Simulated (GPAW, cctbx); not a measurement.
# How far are the atoms of C54 TiSi2 from free atoms?

Aim: compute the bonding part of the density of C54 TiSi2, find which reflections carry it, and see how it biases an ordinary refinement.

The start was typed in with rough parameters and relaxed. All numbers below are calculated.

## 1. Find the equilibrium geometry

The density hangs on the geometry, so cell and atoms are relaxed first, with the symmetry held. The cutoff is set higher than for the density because stress converges slowly with plane waves.

Settings: GPAW 26.7.0, PBE, 570 eV, 6×6×6 k-points, Fermi–Dirac width 0.1 eV, BFGS to 0.03 eV/Å.

```text
cell
1.0
     2.400000000    4.135000000    0.000000000
     2.400000000   -4.135000000    0.000000000
    -2.400000000    0.000000000   -4.275000000
Ti Si
2 4
Direct
0.750000000 0.250000000 0.500000000
0.500000000 0.500000000 0.000000000
0.087000000 0.913000000 0.500000000
0.413000000 0.587000000 0.500000000
0.163000000 0.837000000 0.000000000
0.837000000 0.163000000 0.000000000
```

```console
$ OMP_NUM_THREADS=1 mpirun -n 8 gpaw python run.py > gpaw.log
```

```text
BFGS:    0      -38.286535        0.091801
BFGS:    1      -38.286902        0.084520
BFGS:    2      -38.289341        0.023752
cell  4.7909 4.7909 4.9107  104.24 104.24 119.71
volume 85.342 A^3, largest force 0.001 eV/A, largest stress 0.27 GPa
```

After 2 steps the volume has changed by +0.6 % and the energy by -0.003 eV; the largest stress left is 0.27 GPa. It took 37 s on 8 cores of Arm Neoverse V1 (shared host), peak memory 1.7 GiB.

Relaxed structure: Fddd (no. 70, origin choice 1), a = 4.8120 Å, b = 8.2859 Å, c = 8.5617 Å, α = 90.00°, β = 90.00°, γ = 90.00°.

```
atom  mult.    x       y    z
 Ti1      8  3/4     1/4  1/4
 Si1     16  3/4  0.5864  1/4
```

## 2. Density and charge transfer

X-rays see the whole electron density, so the PAW density is rebuilt with its core regions. Subtracting spherical free atoms from the same code cancels the cores and leaves the deformation density Δρ, the part due to bonding.

Settings: PBE, 450 eV, 6×6×6 k-points, Fermi–Dirac width 0.1 eV; primitive cell of 6 atoms.

```console
$ OMP_NUM_THREADS=1 mpirun -n 8 gpaw python run.py > gpaw.log
```

```text
|iter:   1|       0s |  -38.426557 | +0.37 |       |
|iter:   2|       1s |  -38.432754 | -1.71 | -1.20 |
|iter:   3|       2s |  -39.235657 | -0.39 | -1.23 |
...
|iter:   9|       6s |  -38.208600c| -5.25 | -3.50 |
|iter:  10|       7s |  -38.208593c| -6.01 | -3.88 |
|iter:  11|       7s |  -38.208593c| -7.48c| -4.72c|
```

```text
gpts.py:43: UserWarning: Initial realspace grid (24,24,25) inconsistent with symmetries.
gpts.py:43: UserWarning: Initial realspace grid (24,24,25) inconsistent with symmetries.
gpts.py:43: UserWarning: Initial realspace grid (24,24,25) inconsistent with symmetries.
gpts.py:43: UserWarning: Initial realspace grid (24,24,25) inconsistent with symmetries.
gpts.py:43: UserWarning: Initial realspace grid (24,24,25) inconsistent with symmetries.
gpts.py:43: UserWarning: Initial realspace grid (24,24,25) inconsistent with symmetries.
gpts.py:43: UserWarning: Initial realspace grid (24,24,25) inconsistent with symmetries.
gpts.py:43: UserWarning: Initial realspace grid (24,24,25) inconsistent with symmetries.
gpts.py:70: UserWarning: Using symmetrized grid: (25,25,25).
gpts.py:70: UserWarning: Using symmetrized grid: (25,25,25).
gpts.py:70: UserWarning: Using symmetrized grid: (25,25,25).
gpts.py:70: UserWarning: Using symmetrized grid: (25,25,25).
gpts.py:70: UserWarning: Using symmetrized grid: (25,25,25).
gpts.py:70: UserWarning: Using symmetrized grid: (25,25,25).
gpts.py:70: UserWarning: Using symmetrized grid: (25,25,25).
gpts.py:70: UserWarning: Using symmetrized grid: (25,25,25).
grid (50, 50, 50)  electrons 100.000  moved by bonding 0.981 e
deformation density beyond 0.5 A of the nuclei: max 0.059, min -0.094 e/A^3
atom        x       y       z   Voronoi charge  moment
Ti1    0.7500  0.2500  0.5000     -0.006       0.00
Ti2    0.5000  0.5000  0.0000     -0.009       0.00
Si3    0.0864  0.9136  0.5000      0.004       0.00
Si4    0.4136  0.5864  0.5000      0.004       0.00
Si5    0.1636  0.8364  0.0000      0.003       0.00
Si6    0.8364  0.1636  0.0000      0.003       0.00
mean inner potential of superposed free atoms 22.303 V
total magnetic moment 0.000 muB
```

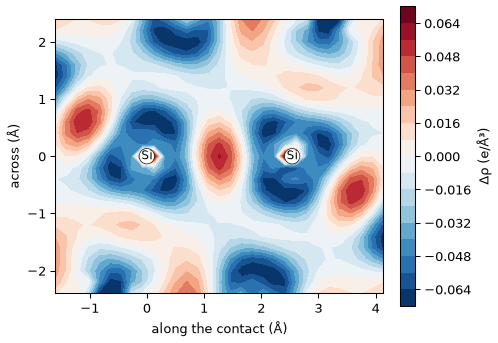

Deformation density in a plane through the shortest contact of the Si atom at the origin; red gains electrons, blue loses them.

Hardly any net charge crosses the Voronoi midplanes, which need not mean no transfer: free-atom tails already reach into the neighbours' cells. Along the shortest contact from the Si atom at the map's origin, Si–Si at 2.54 Å, Δρ is +0.06 e/Å³ at the midpoint: a modest build-up. At the midpoints of other shortest contacts it is +0.04 (Ti–Si, 2.56 Å) and +0.01 (Ti–Ti, 3.21 Å) e/Å³. Point values carry grid noise of about 0.01 e/Å³. The run needed 11 iterations, 14 s.

## 3. From the density to structure factors

The Fourier components of Δρ, added to those of the free atoms, give the static X-ray structure factors; the Mott–Bethe relation turns them into the Fourier components V of the potential that fast electrons feel.

```text
static structure factors of the conventional cell: F in electrons, V (Mott-Bethe) in volts
   h  k  l      d  |F| table  |F| free   |F| DFT   change   |V| free  |V| DFT  change %
   1  1  1  3.7426    37.490    37.314    37.919    0.605     0.996    0.882    -11.4
   0  2  2  2.9771    59.285    58.766    58.765   -0.001     1.528    1.528      0.0
   1  1  3  2.3536    33.400    33.012    32.366   -0.646     0.714    0.762      6.7
   1  3  1  2.3068   193.795   193.643   193.215   -0.428     6.354    6.385      0.5
   0  0  4  2.1404   265.969   265.714   263.182   -2.533     8.260    8.416      1.9
   2  0  2  2.0974   263.687   263.427   261.239   -2.189     8.067    8.196      1.6
   2  2  0  2.0806    51.672    51.268    50.164   -1.104     1.182    1.246      5.4
   0  4  0  2.0715    37.232    36.824    36.040   -0.783     0.719    0.764      6.3
   2  2  2  1.8713     0.000     0.000     0.063    0.063     0.000    0.003        -
   1  3  3  1.8348   175.511   175.324   173.587   -1.737     4.848    4.926      1.6
   1  1  5  1.5835    25.266    25.275    25.856    0.581     0.584    0.564     -3.4
   3  1  1  1.5488    24.700    24.731    24.903    0.173     0.576    0.570     -1.0
   1  5  1  1.5413    33.844    33.866    34.100    0.234     0.799    0.791     -0.9
   2  2  4  1.4919    39.930    40.014    40.258    0.244     0.944    0.937     -0.8
```

The largest X-ray change among the ordinary reflections is -2.53 e on 004, 1.0 % of |F|. For electrons V goes as (Z − F)/g², so a change of F counts against Z − F, which is small at low angle and wherever the atoms' terms cancel: |V| of 111 moves by -11.4 % (1.00 to 0.88 V) against +1.6 % in |F|. 222 vanishes for spherical atoms and reaches 0.06 e through aspherical density alone. The tabulated Hartree–Fock atoms differ from the free DFT atoms by up to 0.52 e, so the choice of reference atom matters too.

## 4. The functional ladder

The same geometry is run with other functionals, to see whether the bonding signal is larger than the spread between approximations. Free atoms are LDA for LDA and PBE otherwise; meta-GGAs and hybrids keep PBE cores. Any other changed setting is in the row's label.

```csv
run,ΔF 004 (e),ΔF 202 (e),ΔF 133 (e),q(Ti) (e),moved (e),time
PBE,-2.533,-2.189,-1.737,-0.007,0.981,14 s
LDA,-2.409,-2.079,-1.708,-0.012,0.939,13 s
RPBE,-2.638,-2.285,-1.770,-0.003,1.022,13 s
r2SCAN,-2.912,-2.546,-1.953,+0.011,1.102,32 s
PBE 300 eV,-2.564,-2.219,-1.760,-0.002,0.977,8.3 s
PBE 650 eV,-2.537,-2.186,-1.740,-0.009,0.982,22 s
PBE 2×2×2,-1.982,-2.379,-1.681,-0.044,0.989,7 s
PBE 150 eV (unsound),-3.544,-3.228,-2.526,+0.041,1.294,5.5 s
```

At the base's settings ΔF(004) spans -2.912 to -2.409 e, a spread of 20 % of the PBE value; over the three listed reflections the spread is at most 21 %, so sign and size hold across the functionals. The run marked unsound (cutoff far too low) misses ΔF(004) by 1.011 e. Times are from shared hosts.

## 5. What a spherical-atom refinement makes of it

Routine crystallography fits spherical atoms. To see the bias, intensities are simulated from tabulated atoms plus the DFT change ΔF, so that bonding alone can misfit (2656 reflections of the full sphere, merged to the counts below, to 0.5 Å, 0.5 % proportional noise plus counting noise, assumed isotropic U as listed, Δρ smeared by the mean U) and refined with cctbx over different ranges.

| range | data | R1 | GooF | U Ti1 (true 0.0072) | U Si1 (true 0.0082) | largest shift (Å) | Δρ max, min (e/Å³) |
| --- | --- | --- | --- | --- | --- | --- | --- |
| all data | 363 | 0.0052 | 1.07 | 0.0071 | 0.0081 | 0.0000 | 0.12, -0.14 |
| low resolution, d > 0.84 | 74 | 0.0049 | 1.51 | 0.0069 | 0.0079 | 0.0001 | 0.06, -0.07 |
| high order, d < 0.75 | 255 | 0.0055 | 0.90 | 0.0072 | 0.0082 | 0.0001 | 0.07, -0.07 |
| occupancies free, d > 0.7 | 130 | 0.0050 | 1.30 | 0.0071 | 0.0080 | 0.0001 | 0.09, -0.09 |

With all data GooF is 1.07, diluted by the many high-angle data; the misfit shows at low resolution; the top residual peak, near noise level, lies 1.42 Å from Si and 1.63 Å from Ti, between them. No U is off by more than 3 s.u. at low resolution. With Ti1 held at 1 and the scale free, the other occupancies refine to Si1 0.999(0.001), within three s.u. of full. Reflections that vanish for spherical atoms get no phase and drop out of the difference map, which therefore understates the bond peaks.

## 6. Answer

Bonding moves 0.98 e in the primitive cell of C54 TiSi2 and changes the ordinary structure factors of the conventional cell in the table above by at most 2.53 e (004, 1.0 %), and among reflections above 2 % of the strongest by up to 2.3 % (115); it gives 222, zero for spherical atoms, 0.06 e. The shortest bond, Si–Si, has Δρ = +0.06 e/Å³ at its midpoint. At the base's settings ΔF(004) spans -2.912 to -2.409 e, a spread of 20 % of the PBE value; over the three listed reflections the spread is at most 21 %, so sign and size hold across the functionals. With all data GooF is 1.07, diluted by the many high-angle data. Limits: static density, frozen cores, no spin–orbit coupling.

[Outputs are excerpts: Python notices, other lines and further rows are left out; steps that failed or that the build refused (PBEsol, TPSS) are not shown.]

[Logs are printed without paths, hosts, clocks, repeated set-up lines and the standing remarks that a program may print on its own settings, such as how far it seeks lower states.]
